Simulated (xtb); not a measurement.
# C$_{2}$H$_{7}$FSSi (charge +1): energy and gradient calculation

System: C$_{2}$H$_{7}$FSSi, charge +1, multiplicity 2.
Method: GFN2-xTB (xtb 6.7.1).

The geometry is that of the parent species in another charge or spin state. The geometry comes from this level: GFN2-xTB.

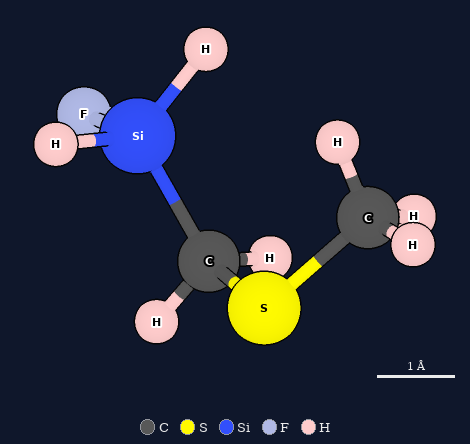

The structure as given in the input (ball-and-stick view, seen at a tilt). Bond lengths as drawn: C–H 1.09 Å, C–S 1.81 to 1.83 Å, C–Si 1.90 Å, F–Si 1.61 Å and H–Si 1.45 to 1.46 Å.

**Input (in.coord)**
```
$coord angs
    -1.3281000     0.9805900     1.0732100  C
     0.4146500     1.4044000     0.8051100  S
     0.7416900     0.4682300    -0.7290300  C
     0.8231400    -1.4092100    -0.4543400  Si
     1.2840600    -2.0350700    -1.8664800  F
    -1.8966700     1.2097800     0.1762300  H
    -1.4226900    -0.0697700     1.3310400  H
    -1.6724500     1.5981300     1.8963400  H
     1.7028000     0.8464200    -1.0764200  H
    -0.0115400     0.7679400    -1.4582100  H
    -0.4847800    -1.9980600    -0.2058200  H
     1.8498800    -1.7634000     0.5083700  H
$end
```

**File xtb.inp**
```
$chrg 1
$spin 1
$end
```

Launch command:
```bash
xtb in.coord --gfn2 --grad --json -I xtb.inp > xtb.out
```

**What the program printed**
```
* xtb version 6.7.1
   ID    Z sym.   atoms
    1    6 C      1, 3
    2   16 S      2
    3   14 Si     4
    4    9 F      5
    5    1 H      6-12

           -------------------------------------------------
          |                Calculation Setup                |
           -------------------------------------------------

          program call               : xtb in.coord --gfn2 --grad --json -I xtb.inp
          coordinate file            : in.coord
          omp threads                :                     1

           -------------------------------------------------
          |                 G F N 2 - x T B                 |
           -------------------------------------------------

      * Hamiltonian:
        H0-scaling (s, p, d)           1.850000    2.230000    2.230000
        zeta-weighting                 0.500000
      * Dispersion:
        s8                             2.700000
        a1                             0.520000
        a2                             5.000000
        s9                             5.000000
      * Repulsion:
        kExp                           1.500000    1.000000
        rExp                           1.000000
      * Coulomb:
        alpha                          2.000000
        third order                    shell-resolved
        anisotropic                    true
        a3                             3.000000
        a5                             4.000000
        cn-shift                       1.200000
        cn-exp                         4.000000
        max-rad                        5.000000

          ...................................................
          :                      SETUP                      :
          :.................................................:
          :  # basis functions                  39          :
          :  # atomic orbitals                  37          :
          :  # shells                           19          :
          :  # electrons                        31          :
          :  max. iterations                   250          :
          :  Hamiltonian                  GFN2-xTB          :
          :  restarted?                      false          :
          :  GBSA solvation                  false          :
          :  PC potential                    false          :
          :  electronic temp.          300.0000000     K    :
          :  accuracy                    1.0000000          :
          :  -> integral cutoff          0.2500000E+02      :
          :  -> integral neglect         0.1000000E-07      :
          :  -> SCF convergence          0.1000000E-05 Eh   :
          :  -> wf. convergence          0.1000000E-03 e    :
          :  Broyden damping             0.4000000          :
          :  net charge                          1          :
          :  unpaired electrons                  1          :
          ...................................................

 iter      E             dE          RMSdq      gap      omega  full diag
   1    -17.2135931 -0.172136E+02  0.654E+00    4.66       0.0  T
   2    -17.2732463 -0.596532E-01  0.329E+00    4.70       1.0  T
   3    -17.2762065 -0.296020E-02  0.266E+00    4.70       1.0  T
   4    -17.2803048 -0.409829E-02  0.136E+00    4.70       1.0  T
   5    -17.2792145  0.109026E-02  0.827E-01    4.70       1.0  T
   6    -17.2805760 -0.136147E-02  0.242E-01    4.70       1.0  T
   7    -17.2806601 -0.840911E-04  0.105E-01    4.70       1.0  T
   8    -17.2806620 -0.193333E-05  0.318E-02    4.70       1.0  T
   9    -17.2806661 -0.408561E-05  0.122E-02    4.70       2.4  T
  10    -17.2806663 -0.176448E-06  0.468E-03    4.70       6.2  T
  11    -17.2806664 -0.687678E-07  0.173E-03    4.70      16.7  T
  12    -17.2806664 -0.606757E-09  0.332E-04    4.70      86.9  T
  13    -17.2806664 -0.424535E-09  0.107E-04    4.70     268.9  T

   *** convergence criteria satisfied after 13 iterations ***

         #    Occupation            Energy/Eh            Energy/eV
      -------------------------------------------------------------
         1        2.0000           -1.0267054             -27.9381
       ...           ...                  ...                  ...
        10        2.0000           -0.6766637             -18.4130
        11        2.0000           -0.6759925             -18.3947
        12        2.0000           -0.6627311             -18.0338
        13        2.0000           -0.6577826             -17.8992
        14        2.0000           -0.6311225             -17.1737
        15        2.0000           -0.6106900             -16.6177
        16        1.0000           -0.5834043             -15.8752 (HOMO)
        17                         -0.4105548             -11.1718 (LUMO)
        18                         -0.3756655             -10.2224
        19                         -0.3649095              -9.9297
        20                         -0.3545406              -9.6475
        21                         -0.3369041              -9.1676
       ...                                ...                  ...
        37                          0.7238360              19.6966
      -------------------------------------------------------------
                  HL-Gap            0.1728495 Eh            4.7035 eV
             Fermi-level           -0.5470134 Eh          -14.8850 eV

 SCC (total)                   0 d,  0 h,  0 min,  0.011 sec
 SCC setup                      ...        0 min,  0.000 sec (  0.805%)
 Dispersion                     ...        0 min,  0.000 sec (  0.433%)
 classical contributions        ...        0 min,  0.000 sec (  0.185%)
 integral evaluation            ...        0 min,  0.001 sec ( 13.980%)
 iterations                     ...        0 min,  0.006 sec ( 54.846%)
 molecular gradient             ...        0 min,  0.003 sec ( 28.449%)
 printout                       ...        0 min,  0.000 sec (  1.205%)

         :::::::::::::::::::::::::::::::::::::::::::::::::::::
         ::                     SUMMARY                     ::
         :::::::::::::::::::::::::::::::::::::::::::::::::::::
         :: total energy             -17.136992663095 Eh    ::
         :: gradient norm              0.063963360249 Eh/a0 ::
         :: HOMO-LUMO gap              4.703474707947 eV    ::
         ::.................................................::
         :: SCC energy               -17.280656257483 Eh    ::
         :: -> isotropic ES            0.116820978787 Eh    ::
         :: -> anisotropic ES         -0.004297286755 Eh    ::
         :: -> anisotropic XC          0.005018417329 Eh    ::
         :: -> dispersion             -0.006579290744 Eh    ::
         :: repulsion energy           0.143663594388 Eh    ::
         :: add. restraining           0.000000000000 Eh    ::
         :: total charge               1.000000000000 e     ::
         :::::::::::::::::::::::::::::::::::::::::::::::::::::

           -------------------------------------------------
          |                Property Printout                |
           -------------------------------------------------

    * Orbital Energies and Occupations

         #    Occupation            Energy/Eh            Energy/eV
      -------------------------------------------------------------
         1        2.0000           -1.0267054             -27.9381
       ...           ...                  ...                  ...
         4        2.0000           -0.8007219             -21.7888
         5        2.0000           -0.7778411             -21.1661
         6        2.0000           -0.7073926             -19.2491
         7        2.0000           -0.7044665             -19.1695
         8        2.0000           -0.6948865             -18.9088
         9        2.0000           -0.6778900             -18.4463
        10        2.0000           -0.6766637             -18.4130
        11        2.0000           -0.6759925             -18.3947
        12        2.0000           -0.6627311             -18.0338
        13        2.0000           -0.6577826             -17.8992
        14        2.0000           -0.6311225             -17.1737
        15        2.0000           -0.6106900             -16.6177
        16        1.0000           -0.5834043             -15.8752 (HOMO)
        17                         -0.4105548             -11.1718 (LUMO)
        18                         -0.3756655             -10.2224
        19                         -0.3649095              -9.9297
        20                         -0.3545406              -9.6475
        21                         -0.3369041              -9.1676
        22                         -0.2370422              -6.4502
        23                         -0.2175382              -5.9195
        24                         -0.2077118              -5.6521
        25                         -0.1981140              -5.3910
        26                         -0.1873766              -5.0988
        27                         -0.0585587              -1.5935
       ...                                ...                  ...
        37                          0.7238360              19.6966
      -------------------------------------------------------------
                  HL-Gap            0.1728495 Eh            4.7035 eV
             Fermi-level           -0.5470134 Eh          -14.8850 eV

     #   Z          covCN         q      C6AA      α(0)
     1   6 C        3.745    -0.137    23.215     6.873
     2  16 S        2.010     0.315   128.847    19.105
     3   6 C        3.692    -0.160    23.805     6.981
     4  14 Si       3.493     0.578    98.920    19.263
     5   9 F        0.705    -0.210    11.348     3.978
     6   1 H        0.925     0.124     1.582     1.967
     7   1 H        0.925     0.125     1.573     1.961
     8   1 H        0.925     0.128     1.554     1.949
     9   1 H        0.925     0.115     1.652     2.010
    10   1 H        0.925     0.119     1.621     1.991
    11   1 H        0.920     0.002     3.023     2.719
    12   1 H        0.921     0.001     3.048     2.730

 Mol. C6AA /au·bohr⁶  :       1914.228053
 Mol. C8AA /au·bohr⁸  :      68265.399824
 Mol. α(0) /au        :         71.527386

Wiberg/Mayer (AO) data.
largest (>0.10) Wiberg bond orders for each atom

 ---------------------------------------------------------------------------
     #   Z sym  total        # sym  WBO       # sym  WBO       # sym  WBO
 ---------------------------------------------------------------------------
     1   6 C    3.946 --     2 S    1.055     8 H    0.966     6 H    0.952
                             7 H    0.938
     2  16 S    2.486 --     3 C    1.200     1 C    1.055
     3   6 C    3.924 --     2 S    1.200     9 H    0.961    10 H    0.946
                             4 Si   0.701
     4  14 Si   3.728 --     5 F    1.185    12 H    0.883    11 H    0.865
                             3 C    0.701
     5   9 F    1.291 --     4 Si   1.185
     6   1 H    0.984 --     1 C    0.952
     7   1 H    0.984 --     1 C    0.938
     8   1 H    0.984 --     1 C    0.966
     9   1 H    0.987 --     3 C    0.961
    10   1 H    0.985 --     3 C    0.946
    11   1 H    1.000 --     4 Si   0.865
    12   1 H    1.000 --     4 Si   0.883
 ---------------------------------------------------------------------------

Topologies differ in total number of bonds
Writing topology from bond orders to xtbtopo.mol

molecular dipole:
                 x           y           z       tot (Debye)
 q only:       -0.057       0.708       0.916
   full:       -0.146       1.008       0.824       3.330
molecular quadrupole (traceless):
                xx          xy          yy          xz          yz          zz
 q only:        0.890      -1.410       2.190      -1.164       0.019      -3.081
  q+dip:        2.177      -0.908       0.730      -0.556      -1.863      -2.907
   full:        1.298      -1.198       2.048      -1.177      -1.690      -3.346

           -------------------------------------------------
          | TOTAL ENERGY              -17.136992663095 Eh   |
          | GRADIENT NORM               0.063963360249 Eh/α |
          | HOMO-LUMO GAP               4.703474707947 eV   |
           -------------------------------------------------

------------------------------------------------------------------------
------------------------------------------------------------------------
 total:
 *  cpu-time:     0 d,  0 h,  0 min,  0.021 sec
 * ratio c/w:     1.000 speedup
 SCF:
 *  cpu-time:     0 d,  0 h,  0 min,  0.011 sec
 * ratio c/w:     1.000 speedup
```

**Standard error**
```
normal termination of xtb
```

**Summary**

```csv
quantity,value
outcome,converged
electrons treated,31
total energy,−17.136993 hartree
dispersion energy,−0.006579 hartree
basis functions,39
largest force,2.093 eV/Å
hardware,"1 thread of Intel Xeon @ 2.50GHz (Skylake/Cascade Lake), 16 GiB of memory available, shared host"
peak memory,0.07 GiB
```
